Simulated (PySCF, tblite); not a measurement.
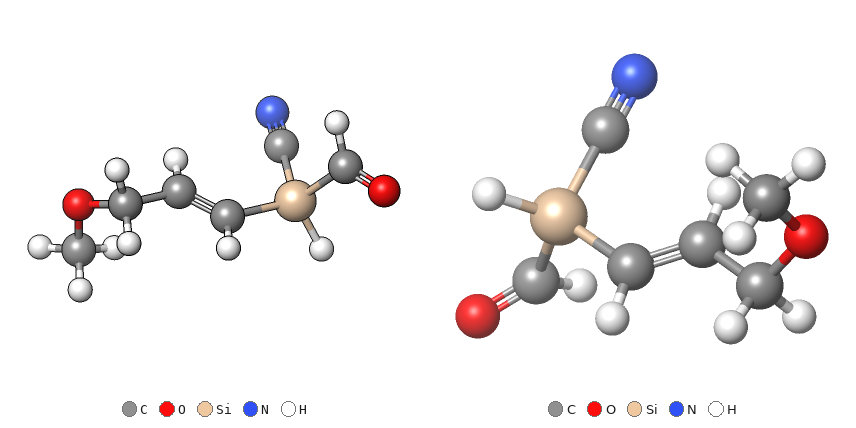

The same structure drawn twice, from different directions.

The computed structure is the end point of a GFN2-xTB optimisation. A GFN2-xTB frequency run at this geometry shows a minimum.

**Count the atoms of each element.**

C₆H₉NO₂Si, 19 atoms: 6 carbon, 9 hydrogen, 1 nitrogen, 2 oxygen and 1 silicon.

**What is its SMILES?**

COC/C=C/[Si@@H](C#N)C=O

**What is the point group of this geometry?**

C1.

**Describe its rings.**

It has no ring.

The parts below concern this one geometry. Atoms keep their numbers from picture to picture.

### Shape

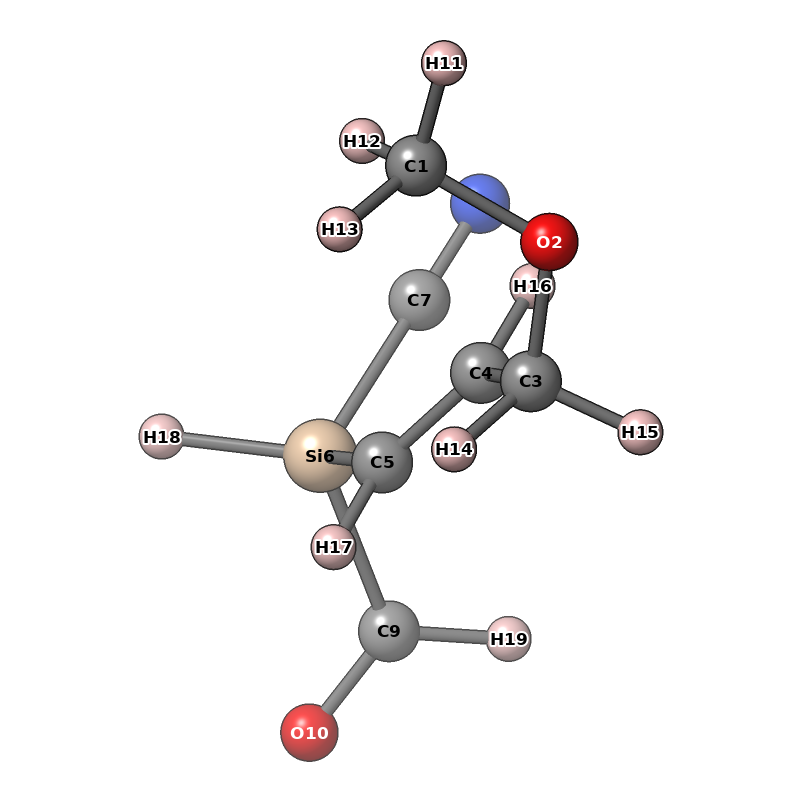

C4 lies behind C3. The molecule seen a little off the C3–C4 bond, C3 in front. Distant atoms are faded towards the background colour. A GFN2-xTB frequency run at this geometry shows a minimum.

**What is the torsion angle O2–C3–C4–C5? The sign is positive where the front bond must turn clockwise to cover the back bond.**

−140°, anticlinal.

### Electronic properties

A GFN2-xTB frequency run at this geometry shows a minimum. Method: PBE0/pcSseg-1, gas phase (PySCF 2.14.0).

Computed properties:

- dipole moment: 3.30 D
- HOMO energy (Kohn–Sham orbital): −7.41 eV
- LUMO energy (Kohn–Sham orbital): −2.14 eV
- HOMO–LUMO gap: 5.27 eV

### NMR shielding

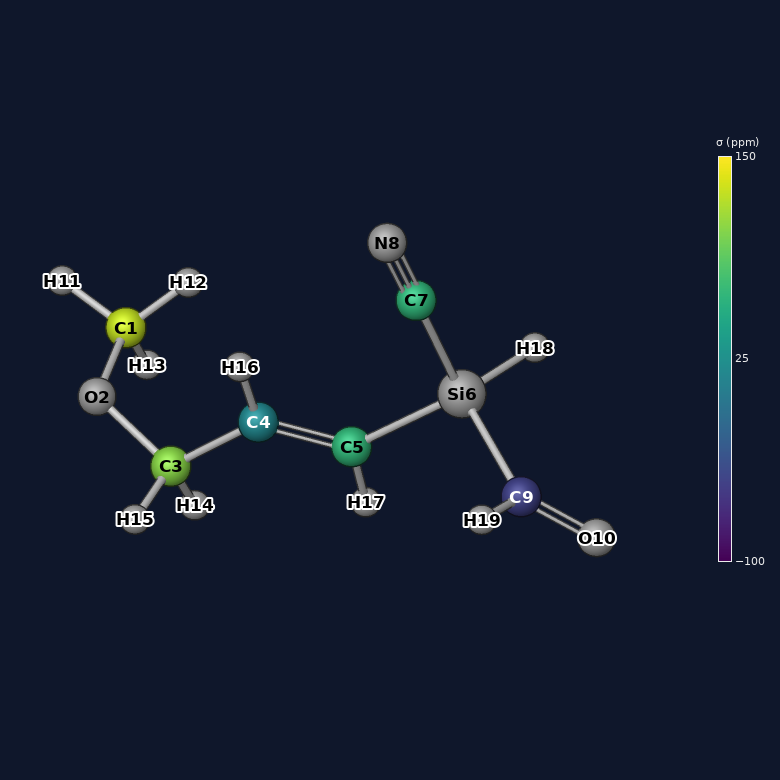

Atoms are coloured by their isotropic NMR shieldings (C only, the others grey). A GFN2-xTB frequency run at this geometry shows a minimum. Properties computed with GIAO PBE0/pcSseg-1 NMR shielding, non-relativistic, gas phase (PySCF 2.14.0).

**Which C atom is the most shielded (lowest chemical shift)?**

C1 (127.0 ppm).

**Which C atom is the least shielded (highest chemical shift)?**

C9 (−50.4 ppm).

**How wide is the range of C shifts?**

177.4 ppm.

List the isotropic NMR shieldings of the C atoms.

| atom | σ (ppm) |
| --- | --- |
| C1 | 127.0 |
| C3 | 106.0 |
| C4 | 15.4 |
| C5 | 65.1 |
| C7 | 65.0 |
| C9 | −50.4 |

### Quadrupole coupling

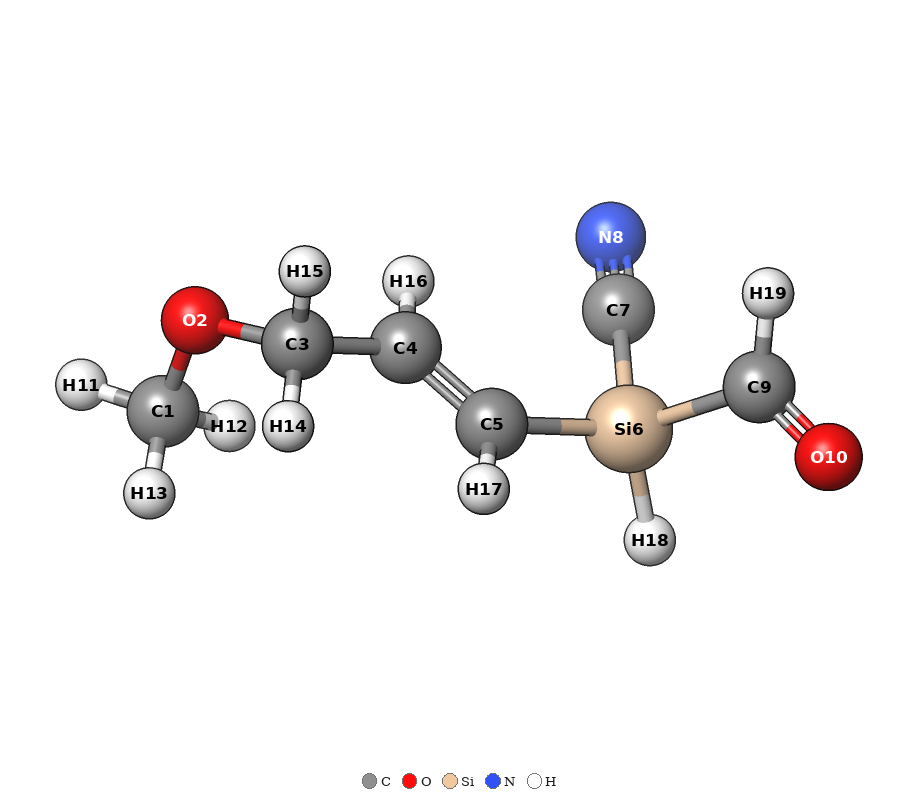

A GFN2-xTB frequency run at this geometry shows a minimum. Electric field gradients from the ground-state density, PBE0/pcSseg-1 (PySCF 2.14.0), non-relativistic apart from any core potentials.

Give the largest field-gradient component, the quadrupole coupling constant and the asymmetry for 17O at O2 (Q = −25.6 mb), 14N at N8 (Q = 20.44 mb), 17O at O10 (Q = −25.6 mb), 2H at H11 (Q = 2.86 mb), 2H at H12 (Q = 2.86 mb).

```csv
atom,V_zz (a.u.),e²qQ/h (MHz),η
O2,2.030,−12.21,0.99
N8,−1.172,−5.63,0.00
O10,−2.213,13.31,0.68
H11,0.307,0.206,0.06
H12,0.290,0.195,0.09
```

The geometry is semi-empirical. Around Si such bond lengths and angles can be off by a tenth of an ångström or more and by several degrees, and values that hang on the shape move with them.

Wall-clock times with 19 atoms in the input: PBE0/pcSseg-1 NMR shielding in PySCF, 2.3 min, on one thread of Intel Xeon at 2.5 GHz. The hosts were shared, so the times are rough.
